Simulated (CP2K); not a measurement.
# C2H3F+ (SMILES [CH2][CH+]F): GFN1-xTB

What is the energy difference between two shapes of C2H3F+ at GFN1-xTB? 

The results are computed with CP2K 2026.2.

## 1. The molecule

C2H3F+ has 6 atoms, charge +1, and is taken as a doublet. As SMILES, `[CH2][CH+]F`. The coordinates come from a GFN2-xTB relaxation. This is one conformer, not always the lowest.

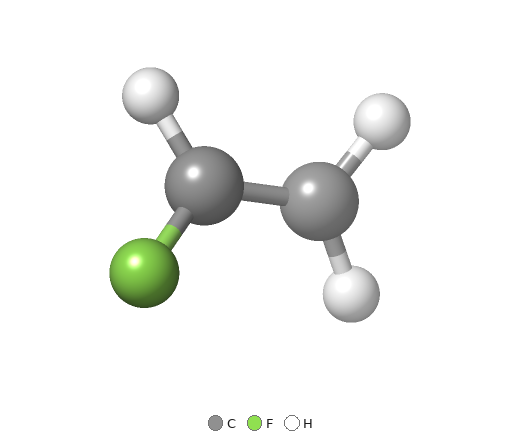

The structure, seen from a chosen angle (carbon grey, fluorine green, hydrogen white).

## 2. Energy and gradient at GFN1-xTB

Contents of qs.inp:

```
&GLOBAL
 PROJECT qs
 RUN_TYPE ENERGY_FORCE
 PRINT_LEVEL MEDIUM
&END GLOBAL
&FORCE_EVAL
 METHOD QS
 &DFT
  CHARGE 1
  MULTIPLICITY 2
  UNRESTRICTED_KOHN_SHAM T
  &QS
   METHOD XTB
   EPS_DEFAULT 1.0E-10
   &XTB
    GFN_TYPE 1
    CHECK_ATOMIC_CHARGES F
   &END XTB
  &END QS
  &POISSON
   PERIODIC NONE
   POISSON_SOLVER ANALYTIC
  &END POISSON
  &SCF
   SCF_GUESS ATOMIC
   EPS_SCF 1.0E-07
   MAX_SCF 40
   &OT
    MINIMIZER DIIS
    PRECONDITIONER FULL_SINGLE_INVERSE
   &END OT
   &OUTER_SCF
    EPS_SCF 1.0E-07
    MAX_SCF 10
   &END OUTER_SCF
  &END SCF
  &PRINT
   &MOMENTS
    PERIODIC F
    REFERENCE COM
    MAX_MOMENT 1
   &END MOMENTS
   &MO_CUBES
    NLUMO 3
    NHOMO -1
    WRITE_CUBE F
   &END MO_CUBES
   &HIRSHFELD OFF
   &END HIRSHFELD
  &END PRINT
 &END DFT
 &SUBSYS
  &CELL
   ABC 18.3 18.7 17.9
   PERIODIC NONE
  &END CELL
  &COORD
   C      8.825845     9.669670     8.340850
   C      9.785155     9.221950     9.194810
   F     10.135035     7.997130     9.319870
   H      7.999625     9.030520     8.010450
   H      8.793125    10.702870     7.996990
   H     10.300375     9.896000     9.903010
  &END COORD
 &END SUBSYS
 &PRINT
  &FORCES ON
  &END FORCES
 &END PRINT
&END FORCE_EVAL
```

Command:

```console
OMP_NUM_THREADS=1 cp2k.psmp -i qs.inp > qs.out 2>&1
```

The log of the run:

```text
CP2K| version string:                                       CP2K version 2026.2
 CP2K| Input file name                                                    qs.inp

 GLOBAL| Basis set file name                                           BASIS_SET
 GLOBAL| Potential file name                                           POTENTIAL
 GLOBAL| Coordinate file name                                      __STD_INPUT__
 GLOBAL| Method name                                                        CP2K
 GLOBAL| Project name                                                         qs
 GLOBAL| Run type                                                   ENERGY_FORCE
 GLOBAL| FFT library                                                       FFTW3
 GLOBAL| Diagonalization library                                       ScaLAPACK
 GLOBAL| Global print level                                               MEDIUM
 GLOBAL| Total number of message passing processes                             1
 GLOBAL| Number of threads for this process                                    1
 GLOBAL| CPU model name                                                  UNKNOWN

 CELL| Volume [angstrom^3]:                                          6125.559000
 CELL| Vector a [angstrom]:      18.300     0.000     0.000   |a| =    18.300000
 CELL| Vector b [angstrom]:       0.000    18.700     0.000   |b| =    18.700000
 CELL| Vector c [angstrom]:       0.000     0.000    17.900   |c| =    17.900000
 CELL| Angle (b,c), alpha [degree]:                                    90.000000
 CELL| Angle (a,c), beta  [degree]:                                    90.000000
 CELL| Angle (a,b), gamma [degree]:                                    90.000000
 CELL| Numerically orthorhombic:                                             YES
 CELL| Periodicity                                                          NONE

 GENERATE|  Preliminary Number of Bonds generated:                             0
 GENERATE|  Achieved consistency in connectivity generation.

 xTB| Parameter file                                             xTB1_parameters
 xTB| Basis expansion STO-NG                                                   6
 xTB| Basis expansion STO-NG for Hydrogen                                      4
 xTB| Repulsive pair potential accuracy                               0.1000E-09
 xTB| Repulsive enhancement factor                                      0.000000
 xTB| Halogen interaction potential                                            T
 xTB| Halogen interaction potential cutoff radius                         20.000
 xTB| Nonbonded interactions                                                   F
 xTB| vdW potential type:                                              DFTD3(BJ)
 xTB| D3 Dispersion: Parameter                                         dftd3.dat
 xTB| Huckel constants ks kp kd                        1.850     2.250     2.000
 xTB| Huckel constants ksp k2sh                                  2.080     2.850
 xTB| Mataga-Nishimoto exponent                                            2.000
 xTB| Repulsion potential exponent                                         1.500
 xTB| Coordination number scaling kcn(s) kcn(p) kc     0.006    -0.003    -0.005
 xTB| Electronegativity scaling                                           -0.007
 xTB| Halogen potential scaling kxr kx2                          1.300     0.440
 xTB| SCC mixer:                                                       AUTO
 xTB| tblite accuracy:                                                 1.000E+00
 xTB| tblite SCC mixer damping:                                            0.400
 xTB| tblite SCC mixer iterations:                                           250
 xTB| tblite SCC mixer memory:                                               250
 xTB| tblite SCC mixer solver:                                         GVD
 xTB| tblite SCC mixer omega0:                                         1.000E-02
 xTB| tblite SCC mixer min weight:                                     1.000E+00
 xTB| tblite SCC mixer max weight:                                     1.000E+05
 xTB| tblite SCC mixer weight factor:                                  1.000E-02

 vdW POTENTIAL|                                                   Pair Potential
 vdW POTENTIAL|          DFT-D3 (Version 3.1)
 vdW POTENTIAL|          Potential Form: S. Grimme et al, JCP 132: 154104 (2010)
 vdW POTENTIAL|          BJ Damping: S. Grimme et al, JCC 32: 1456 (2011)
 vdW POTENTIAL|          Cutoff Radius [Bohr]:                             15.00
 vdW POTENTIAL|          s6 Scaling Factor:                               1.0000
 vdW POTENTIAL|          a1 Damping Factor:                               0.6300
 vdW POTENTIAL|          s8 Scaling Factor:                               2.4000
 vdW POTENTIAL|          a2 Damping Factor:                               5.0000
 vdW POTENTIAL|          Cutoff for CN calculation:                   0.1000E-05

 ATOMIC KIND INFORMATION

  1. Atomic kind: C                                     Number of atoms:       2

     Orbital Basis Set                                             Carbon_STO-6G

       Number of orbital shell sets:                                           2
       Number of orbital shells:                                               2
       Number of primitive Cartesian functions:                               12
       Number of Cartesian basis functions:                                    4
       Number of spherical basis functions:                                    4
       Norm type:                                                              2

[... 117 lines left out ...]
                                         H + eS - 2*(Sc)(c^T*H*c+const)(Sc)^T
  Precond_solver : DEFAULT
  stepsize       :    0.08000000                  energy_gap     :    0.08000000
  eps_taylor     :   0.10000E-15                  max_taylor     :             4
  ----------------------------------- OT ---------------------------------------

  Step     Update method      Time    Convergence         Total energy    Change
  ------------------------------------------------------------------------------
     1 OT DIIS     0.80E-01    0.0     0.08507836       -10.2395921746 -1.02E+01
     2 OT DIIS     0.80E-01    0.0     0.02371264       -10.3299426200 -9.04E-02
     3 OT DIIS     0.80E-01    0.0     0.01100907       -10.3386036312 -8.66E-03
[... 20 lines of this table left out ...]
    24 OT DIIS     0.80E-01    0.0     0.00000008       -10.3431699767 -9.70E-13

  *** SCF run converged in    24 steps ***

  Core Hamiltonian energy:                                    -10.60954162775612
  Repulsive potential energy:                                   0.10096339214960
  Electronic energy:                                            0.16424483077548
  DFTB3 3rd order energy:                                       0.00213615776113
  Dispersion energy:                                           -0.00097272958555
  Correction for halogen bonding:                               0.00000000000000

  Total energy:                                               -10.34316997665546

  outer SCF iter =    1 RMS gradient =   0.84E-07 energy =        -10.3431699767
  outer SCF loop converged in   1 iterations or   24 steps

 MULLIKEN POPULATION ANALYSIS

 # Atom  Element  Kind  Atomic population (alpha,beta)   Net charge  Spin moment
      1   C          1           2.202109     1.671072     0.126819     0.531037
      2   C          1           1.944862     1.666049     0.389089     0.278812
      3   F          2           3.590217     3.454202    -0.044419     0.136016
      4   H          3           0.418106     0.398723     0.183171     0.019383
      5   H          3           0.418907     0.408139     0.172955     0.010768
      6   H          3           0.425799     0.401816     0.172385     0.023984
 # Total charge and spin         9.000000     8.000000     1.000000

 TB_DIPOLE| Dipole type                                             non-periodic
 TB_DIPOLE| Ref. Point [Bohr]      18.19760184      16.77385468      16.98298258
 TB_DIPOLE| Moment [a.u.]          -0.74005108       1.50054920      -0.39320776
 TB_DIPOLE| Moment [Debye]         -1.88102205       3.81401527      -0.99943434
 TB_DIPOLE| Derivative [a.u.]       0.00000000       0.00000000       0.00000000

 -------------------------------------------------------------------------------
 ----                             MULTIGRID INFO                            ----
 -------------------------------------------------------------------------------
 total grid count     :          1640              cutoff [a.u.]            1.00

 PW_GRID| Information for grid number                                          2
 PW_GRID| Cutoff [a.u.]                                                      1.0
 PW_GRID| spherical cutoff:                                                   NO
 PW_GRID|   Bounds   1             -7       7                Points:          15
 PW_GRID|   Bounds   2             -7       7                Points:          15
 PW_GRID|   Bounds   3             -7       7                Points:          15
 PW_GRID| Volume element (a.u.^3)   12.25         Volume (a.u.^3)     41337.3216
 PW_GRID| Grid span                                                    FULLSPACE

 POISSON| Solver                                                        ANALYTIC
 POISSON| Periodicity                                                       NONE

  Eigenvalues of the occupied subspace spin            1
 ---------------------------------------------
      -1.19433115     -0.98432653     -0.93752131     -0.90912799
      -0.89967114     -0.87488457     -0.82905761     -0.80193065
      -0.74814807
 Fermi Energy [eV] :  -20.358144

  Eigenvalues of the occupied subspace spin            2
 ---------------------------------------------
      -1.19433115     -0.98432653     -0.93752131     -0.90912799
      -0.89967114     -0.87488457     -0.82905761     -0.80193065
 Fermi Energy [eV] :  -21.821643

 ENERGY| Total FORCE_EVAL ( QS ) energy [hartree]            -10.343169976655947

 FORCES| Atomic forces [hartree/bohr]
 FORCES|   Atom     x               y               z               |f|
 FORCES|      1 -1.51673877E-02 -7.47757243E-04 -1.29307337E-02   1.99452416E-02
 FORCES|      2  1.87709603E-02 -4.00487609E-03  1.63456717E-02   2.52104932E-02
 FORCES|      3 -6.69072921E-03  8.33487035E-03 -3.14681470E-03   1.11417397E-02
 FORCES|      4  2.72858249E-03  6.53449270E-04  6.39012551E-07   2.80573676E-03
 FORCES|      5  5.41290314E-04 -8.46445751E-04  2.02873059E-03   2.26389342E-03
 FORCES|      6 -1.82716266E-04 -3.38924054E-03 -2.29749292E-03   4.09863519E-03
 FORCES| Sum    -8.67361738E-17 -1.59594560E-16 -8.76035355E-17
 FORCES| Total atomic force                                       2.01663003E-16

 MEMORY| Estimated peak process memory [MiB]                                 152

 -------------------------------------------------------------------------------
 ----                             MULTIGRID INFO                            ----
 -------------------------------------------------------------------------------
 total grid count     :          4719              cutoff [a.u.]            1.00

 -------------------------------------------------------------------------------
 -                                                                             -
 -                                T I M I N G                                  -
 -                                                                             -
 -------------------------------------------------------------------------------
 SUBROUTINE                       CALLS  ASD         SELF TIME        TOTAL TIME
                                MAXIMUM       AVERAGE  MAXIMUM  AVERAGE  MAXIMUM
 CP2K                                 1  1.0    0.006    0.006    0.659    0.659
 qs_forces                            1  2.0    0.000    0.000    0.545    0.545
 qs_energies                          1  3.0    0.000    0.000    0.543    0.543
 scf_env_do_scf                       1  4.0    0.000    0.000    0.531    0.531
 scf_env_do_scf_inner_loop           24  5.0    0.001    0.001    0.513    0.513
 qs_scf_new_mos                      24  6.0    0.000    0.000    0.489    0.489
 qs_scf_loop_do_ot                   24  7.0    0.000    0.000    0.489    0.489
 ot_scf_mini                         24  8.0    0.000    0.000    0.470    0.470
 dbcsr_multiply_generic            1216 11.2    0.028    0.028    0.432    0.432
 ot_mini                             24  9.0    0.000    0.000    0.326    0.326
 qs_ot_get_derivative                48 10.0    0.000    0.000    0.283    0.283
 make_m2s                          2432 12.2    0.014    0.014    0.178    0.178
 qs_ot_get_derivative_taylor         23 11.0    0.001    0.001    0.134    0.134
 multiply_cannon                   1216 12.2    0.072    0.072    0.122    0.122
 qs_init_subsys                       1  2.0    0.003    0.003    0.106    0.106
 -------------------------------------------------------------------------------

 -------------------------------------------------------------------------------
```

Run time: 1 s. Hardware: 1 thread of Arm Neoverse N1, shared host; peak memory 0.15 GiB.

(Continued in part 2 of 2.)
